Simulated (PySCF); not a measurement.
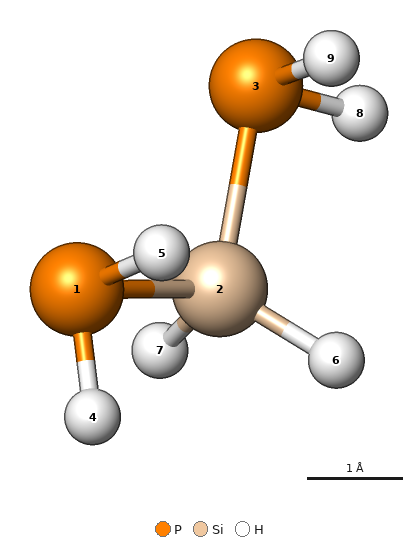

Figure 1. The structure (ball-and-stick view, seen at a tilt; atoms are numbered from 1 in the order of the input).

## Run report: SiP₂H₆, spin–spin coupling calculation

SiP₂H₆, computed with PBE0/def2-TZVP indirect spin-spin coupling, non-relativistic, gas phase (PySCF 2.14.0).

Some settings of this run were made unusual or wrong on purpose. The geometry comes from this level: GFN2-xTB. Figures and captions count atoms from 1; the log counts them from 0 in places.

**Input**
```
{"job": {"kind": "j", "xc": "PBE0", "basis": "def2-TZVP", "scf": {"level_shift": 0.9, "max_cycle": 64}}, "charge": 0, "multiplicity": 1}
P     -1.811277     0.373204    -0.714445
Si     0.008288    -0.630089     0.132553
P      1.808249     0.407681    -0.714432
H     -2.692224    -0.262187     0.139700
H     -1.737790     1.493306     0.095747
H      0.008812    -0.697879     1.603575
H      0.021656    -2.005639    -0.375540
H      2.700129    -0.203139     0.146218
H      1.707718     1.530736     0.088682
```

The first line tells a small driver script what to run in PySCF; the rest is the geometry in Å.

Run on 1 CPU thread, shared host.

Command:
```bash
OMP_NUM_THREADS=1 python <driver script> task.json out
```

**Output**
```
final grid: 68016 points
cycle   1  E = -975.3488686878  dE =  4.043e-02  |g| = 4.829e-01  |ddm| = 2.139e+00
cycle   2  E = -975.4313721973  dE = -8.250e-02  |g| = 1.716e-01  |ddm| = 3.178e-01
cycle   3  E = -975.4428019153  dE = -1.143e-02  |g| = 8.983e-02  |ddm| = 1.439e-01
cycle   4  E = -975.4464281745  dE = -3.626e-03  |g| = 5.473e-02  |ddm| = 9.067e-02
cycle   5  E = -975.4479035273  dE = -1.475e-03  |g| = 3.440e-02  |ddm| = 5.814e-02
cycle   6  E = -975.4485235579  dE = -6.200e-04  |g| = 2.206e-02  |ddm| = 3.825e-02
cycle   7  E = -975.4487859850  dE = -2.624e-04  |g| = 1.430e-02  |ddm| = 2.536e-02
cycle   8  E = -975.4488979679  dE = -1.120e-04  |g| = 9.629e-03  |ddm| = 1.715e-02
cycle   9  E = -975.4489485258  dE = -5.056e-05  |g| = 6.523e-03  |ddm| = 1.191e-02
cycle  10  E = -975.4489721944  dE = -2.367e-05  |g| = 4.400e-03  |ddm| = 8.369e-03
cycle  11  E = -975.4489829349  dE = -1.074e-05  |g| = 3.103e-03  |ddm| = 5.908e-03
cycle  12  E = -975.4489881868  dE = -5.252e-06  |g| = 2.169e-03  |ddm| = 4.214e-03
cycle  13  E = -975.4489907472  dE = -2.560e-06  |g| = 1.524e-03  |ddm| = 3.014e-03
cycle  14  E = -975.4489919981  dE = -1.251e-06  |g| = 1.086e-03  |ddm| = 2.167e-03
cycle  15  E = -975.4489926258  dE = -6.277e-07  |g| = 7.779e-04  |ddm| = 1.573e-03
cycle  16  E = -975.4489929462  dE = -3.204e-07  |g| = 5.576e-04  |ddm| = 1.144e-03
cycle  17  E = -975.4489931087  dE = -1.625e-07  |g| = 4.050e-04  |ddm| = 8.336e-04
cycle  18  E = -975.4489931941  dE = -8.540e-08  |g| = 2.933e-04  |ddm| = 6.134e-04
cycle  19  E = -975.4489932388  dE = -4.471e-08  |g| = 2.131e-04  |ddm| = 4.492e-04
cycle  20  E = -975.4489932623  dE = -2.348e-08  |g| = 1.556e-04  |ddm| = 3.307e-04
cycle  21  E = -975.4489932748  dE = -1.252e-08  |g| = 1.137e-04  |ddm| = 2.439e-04
cycle  22  E = -975.4489932814  dE = -6.674e-09  |g| = 8.374e-05  |ddm| = 1.800e-04
cycle  23  E = -975.4489932850  dE = -3.603e-09  |g| = 6.173e-05  |ddm| = 1.337e-04
cycle  24  E = -975.4489932870  dE = -1.969e-09  |g| = 4.549e-05  |ddm| = 9.953e-05
cycle  25  E = -975.4489932881  dE = -1.061e-09  |g| = 3.382e-05  |ddm| = 7.397e-05
cycle  26  E = -975.4489932887  dE = -5.864e-10  |g| = 2.520e-05  |ddm| = 5.515e-05
level shift removed, Fock matrix diagonalised once more
converged SCF energy = -975.4489932887

Indirect spin-spin couplings (Hz)
  i      j    bonds     total        FC       PSO       DSO        SD
  0 P    1 Si   1     27.169    29.032     7.633    -0.062    -9.435
  0 P    2 P    2     58.014    59.010    -1.154    -0.044     0.200
  0 P    3 H    1    157.396   149.768     7.344     0.380    -0.096
  0 P    4 H    1    158.011   150.358     7.374     0.398    -0.118
  0 P    5 H    2     -3.579    -2.745    -0.195    -0.400    -0.239
  0 P    6 H    2     21.996    22.156     0.074    -0.278     0.045
  0 P    7 H    3     17.666    18.134     0.138    -0.557    -0.051
  0 P    8 H    3     -2.331    -2.427     0.258    -0.047    -0.114
  1 Si   2 P    1     27.110    28.971     7.630    -0.062    -9.430
  1 Si   3 H    2      6.400     6.319     0.179     0.026    -0.124
  1 Si   4 H    2      7.014     6.939     0.177     0.030    -0.132
  1 Si   5 H    1   -165.350  -165.502     0.727    -0.264    -0.312
  1 Si   6 H    1   -160.893  -160.951     0.625    -0.273    -0.294
  1 Si   7 H    2      6.393     6.312     0.180     0.026    -0.124
  1 Si   8 H    2      7.019     6.944     0.177     0.030    -0.132
  2 P    3 H    3     17.565    18.032     0.139    -0.557    -0.049
  2 P    4 H    3     -2.361    -2.456     0.259    -0.051    -0.114
  2 P    5 H    2     -3.585    -2.752    -0.194    -0.401    -0.239
  2 P    6 H    2     22.248    22.409     0.072    -0.278     0.045
  2 P    7 H    1    157.388   149.759     7.345     0.380    -0.096
  2 P    8 H    1    158.034   150.377     7.377     0.398    -0.118
  3 H    4 H    2    -11.293   -11.495     1.029    -0.902     0.076
  3 H    5 H    3      3.353     3.181    -0.096     0.256     0.013
  3 H    6 H    3      0.226     0.313     0.227    -0.317     0.003
  3 H    7 H    4      1.989     2.520     0.735    -1.277     0.012
  3 H    8 H    4     -0.981    -0.564     0.599    -1.012    -0.003
  4 H    5 H    3      3.485     3.389    -0.012     0.097     0.012
  4 H    6 H    3     10.389    11.371     1.207    -2.212     0.022
  4 H    7 H    4     -0.986    -0.572     0.595    -1.006    -0.004
  4 H    8 H    4      0.435    -0.032    -0.563     1.012     0.016
  5 H    6 H    2      4.789     5.489     0.986    -1.740     0.055
  5 H    7 H    3      3.410     3.235    -0.100     0.263     0.013
  5 H    8 H    3      3.422     3.330    -0.007     0.088     0.012
  6 H    7 H    3      0.165     0.258     0.233    -0.329     0.002
  6 H    8 H    3     10.433    11.417     1.208    -2.214     0.022
  7 H    8 H    2    -11.293   -11.496     1.029    -0.902     0.076
```

**What the run reported**

```tsv
quantity	value
outcome	converged
total energy	−975.448993 hartree
HOMO	−7.56 eV
LUMO	0.05 eV
dipole moment	1.40 D
wall time	59 s
peak memory	0.82 GiB
```

Some settings of this run were drawn to be unusual or wrong. It converged; results that depend on the unusual settings are not reference values.
